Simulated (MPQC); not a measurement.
**[CF3]+ (SMILES F[C+](F)F) at 6 levels**

Aim: a comparison of 6 runs (HF/STO-3G, HF/def2-SVP, B3LYP/6-31G*, PBE0/def2-SVP, MP2/def2-SVP, MP2/def2-SVPD) of [CF3]+. 

The calculation is run with MPQC 2.3.1.

1 further run of the same task is left out (set aside as unsound or not needed).

### Step 1. Starting point

The species is [CF3]+ (4 atoms), meant as a singlet with charge +1. SMILES: `F[C+](F)F`. Geometry: relaxed at PBE0-D4/def2-TZVP.

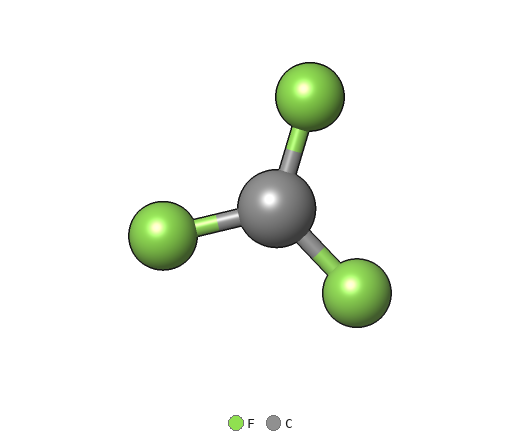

The structure, seen from a chosen angle (fluorine green, carbon grey).

### Step 2. Energy and gradient at HF/STO-3G (run 1)

Input file input.in:

```
% emacs should use -*- KeyVal -*- mode
molecule<Molecule>: (
    symmetry = c1
    unit = angstrom
    { atoms geometry } = {
        F  [ 0.698600 -0.114600 1.005400 ]
        C  [ 0.000000 0.000000 0.000000 ]
        F  [ -0.609500 -0.973400 -0.439400 ]
        F  [ -0.089000 1.088000 -0.566000 ]
    }
)
basis<GaussianBasisSet>: (
    name = "STO-3G"
    molecule = $:molecule
    basisdir = "."
    puream = yes
)
mpqc: (
    checkpoint = no
    savestate = no
    restart = no
    do_energy = yes
    do_gradient = yes
    optimize = no
    mole<CLHF>: (
        molecule = $:molecule
        basis = $:basis
        total_charge = 1
        memory = 1000000000
        print_evals = yes
        print_npa = yes
        maxiter = 120
        value_accuracy = 1e-08
        guess_wavefunction<CLHF>: (
            molecule = $:molecule
            total_charge = 1
            memory = 1000000000
            value_accuracy = 1e-3
            basis<GaussianBasisSet>: (
                name = "STO-3G"
                molecule = $:molecule
            )
        )
    )
)
```

The basis set STO-3G is read from a file made from the Basis Set Exchange's data (not shown).

Command:

```
$ mpqc -o input.out input.in
```

What it wrote:

```text
MPQC: Massively Parallel Quantum Chemistry
[...]
      CLSCF::init: total charge = 1
[...]
      nbasis = 20
[...]
      iter     1 energy = -330.1504072231 delta = 5.05486e-01
[...]
  LUMO is    17   A =  -0.164172
  total scf energy = -331.2109707052
[...]
Value of the MolecularEnergy: -331.2109707052
  Gradient of the MolecularEnergy:
      1   -0.0632246888
      2    0.0103809000
      3   -0.0910016493
      4    0.0000130148
      5    0.0000227958
      6    0.0000175262
      7    0.0551427447
      8    0.0880488547
      9    0.0397531199
     10    0.0080689293
     11   -0.0984525505
     12    0.0512310033
[...]
      symmetry = c1
[...]
```

Run time: 0.56 s. Hardware: 1 thread of Intel Xeon Platinum 8488C (Sapphire Rapids), shared host; peak memory 0.081 GiB.

### Step 3. Energy and gradient at HF/def2-SVP (run 2)

input.in: that of step 2 with these lines changed.

```diff
@@ -1,10 +1,9 @@
-% emacs should use -*- KeyVal -*- mode
 molecule<Molecule>: (
     symmetry = c1
-    unit = angstrom
+    unit = bohr
     { atoms geometry } = {
-        F  [ 0.698600 -0.114600 1.005400 ]
-        C  [ 0.000000 0.000000 0.000000 ]
-        F  [ -0.609500 -0.973400 -0.439400 ]
-        F  [ -0.089000 1.088000 -0.566000 ]
+        F  [ 1.32016267    -0.21656261     1.89993065 ]
+        C  [ 0.00000000     0.00000000     0.00000000 ]
+        F  [ -1.15178807    -1.83945941    -0.83034566 ]
+        F  [ -0.16818563     2.05602202    -1.06958499 ]
     }
@@ -12,3 +11,3 @@
 basis<GaussianBasisSet>: (
-    name = "STO-3G"
+    name = "def2-SVP"
     molecule = $:molecule
```

The basis set def2-SVP is read from a file made from the Basis Set Exchange's data (not shown).

Command:

```
$ mpqc -o input.out input.in
```

What it wrote:

```text
MPQC: Massively Parallel Quantum Chemistry
[...]
      CLSCF::init: total charge = 1
[...]
      nbasis = 20
[...]
      iter     1 energy = -330.1504070595 delta = 5.05486e-01
[...]
  LUMO is    17   A =  -0.213270
  total scf energy = -335.5340559000
[...]
Value of the MolecularEnergy: -335.5340559000
  Gradient of the MolecularEnergy:
      1    0.0218366750
      2   -0.0035724942
      3    0.0314147803
      4   -0.0000097533
      5    0.0000122747
      6    0.0000094261
      7   -0.0190602328
      8   -0.0304576262
      9   -0.0137415664
     10   -0.0027666888
     11    0.0340178457
     12   -0.0176826400
[...]
      symmetry = c1
[...]
```

Run time: 3.6 s. Hardware: 1 thread of Intel Xeon Platinum 8488C (Sapphire Rapids), shared host; peak memory 0.15 GiB.

Runs 3 to 5 aren't shown in full; the table further down has their settings and results.

### Step 4. Energy and gradient at MP2/def2-SVPD (run 6)

Input file mol.in:

```
molecule<Molecule>: (
  symmetry = c1
  unit = angstrom
  { atoms geometry } = {
    F  [ 0.698600 -0.114600 1.005400 ]
    C  [ 0.000000 0.000000 0.000000 ]
    F  [ -0.609500 -0.973400 -0.439400 ]
    F  [ -0.089000 1.088000 -0.566000 ]
  }
)
basis<GaussianBasisSet>: (
  name = "def2-SVPD"
  molecule = $:molecule
  basisdir = "."
  puream = yes
)
mpqc: (
  checkpoint = no
  savestate = no
  restart = no
  do_energy = yes
  do_gradient = yes
  optimize = no
  mole<MBPT2>: (
    molecule = $:molecule
    basis = $:basis
    memory = 1000000000
    method = mp
    nfzc = 4
    reference<CLHF>: (
      molecule = $:molecule
      basis = $:basis
      total_charge = 1
      memory = 1000000000
      print_evals = yes
      maxiter = 120
      value_accuracy = 1e-08
      guess_wavefunction<CLHF>: (
        molecule = $:molecule
        total_charge = 1
        memory = 1000000000
        value_accuracy = 1e-3
        basis<GaussianBasisSet>: (
          name = "MINI (Huzinaga)"
          molecule = $:molecule
        )
      )
    )
  )
)
```

The basis set def2-SVPD is read from a file made from the Basis Set Exchange's data (not shown).

Command:

```
$ mpqc mol.in > mol.out
```

What it wrote:

```text
MPQC: Massively Parallel Quantum Chemistry
[...]
      CLSCF::init: total charge = 1
[...]
      nbasis = 20
[...]
      iter     1 energy = -332.7714716537 delta = 5.03917e-01
[...]
  LUMO is    17   A =  -0.209204
  total scf energy = -335.5514946939
[...]
  MP2 correlation energy [au]:         -0.687791195937
  MP2 energy [au]:                   -336.239285889884
[...]
Value of the MolecularEnergy: -336.2392858899
  Gradient of the MolecularEnergy:
      1   -0.0057302312
      2    0.0009494483
      3   -0.0082581174
      4   -0.0000029885
      5    0.0000142522
      6    0.0000115230
      7    0.0049885203
      8    0.0079499756
      9    0.0035957011
     10    0.0007446993
     11   -0.0089136761
     12    0.0046508933
[...]
        symmetry = c1
[...]
```

It took 37 s on 1 thread of Intel Xeon Platinum 8488C (Sapphire Rapids), shared host; peak memory 0.51 GiB.

### Step 5. The series

```csv
run,level,starting guess,integration grid,energy (Eh),HOMO energy (eV),LUMO energy (eV),HOMO–LUMO gap (eV),wall time
1,HF/STO-3G,STO-3G,–,-331.210971,-25.20,-4.47,20.73,0.56 s
2,HF/def2-SVP,STO-3G,–,-335.534056,-28.20,-5.80,22.40,3.6 s
3,B3LYP/6-31G* (spherical functions),STO-2G,xfine,-337.222126,-21.25,-10.60,10.65,17 s
4,PBE0/def2-SVP,STO-3G,xfine,-336.654245,-21.91,-10.57,11.34,15 s
5,MP2/def2-SVP,STO-3G,–,-336.201114,-28.20,-5.80,22.40,6.9 s
6,MP2/def2-SVPD,MINI (Huzinaga),–,-336.239286,-28.13,-5.69,22.43,37 s
```

### Step 6. Outcome

```
                                          quantity          value
                               run 6: total energy  -336.23929 Eh
        run 6: HOMO energy (Hartree–Fock orbitals)      -28.13 eV
        run 6: LUMO energy (Hartree–Fock orbitals)       -5.69 eV
      run 6: HOMO–LUMO gap (Hartree–Fock orbitals)       22.43 eV
run 6: correlation energy (4 core orbitals frozen)     -687.8 mEh
                   run 6: largest force on an atom     0.519 eV/Å
```

**Reading.** Over runs 1, 2, 3, 4 the HOMO–LUMO gap runs from 10.65 eV (B3LYP/6-31G*) to 22.40 eV (HF/def2-SVP). The two ends differ in method and basis. Totals of different functionals can't be ranked against each other. In run 1 the basis is minimal, so the values are rough. All runs together took 80 s, the longest 37 s.
